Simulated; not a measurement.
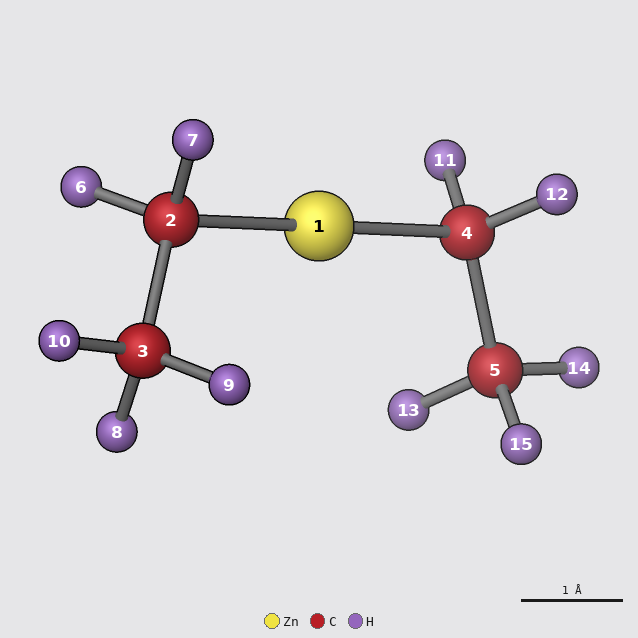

The atoms are numbered. The geometry was computed by an optimisation with PBE0-D4/def2-TZVP.

Estimate the angles C2–Zn1–C4, Zn1–C2–C3, Zn1–C2–H7, Zn1–C2–H6, C3–C2–H7, C3–C2–H6, C2–C3–H9, C2–C3–H10, C2–C3–H8.

```
    angle  degrees
C2–Zn1–C4    179.9
Zn1–C2–C3    115.4
Zn1–C2–H7    107.8
Zn1–C2–H6    107.8
 C3–C2–H7    109.9
 C3–C2–H6    109.9
 C2–C3–H9    112.0
C2–C3–H10    112.0
 C2–C3–H8    112.0
```

Cost: the PBE0-D4/def2-TZVP relaxation behind this (15 atoms in its input) took 18 s (wall time) on one NVIDIA H100 GPU, with 4 threads of AMD EPYC 7R13. The host and GPU were shared, and the program was a development build.
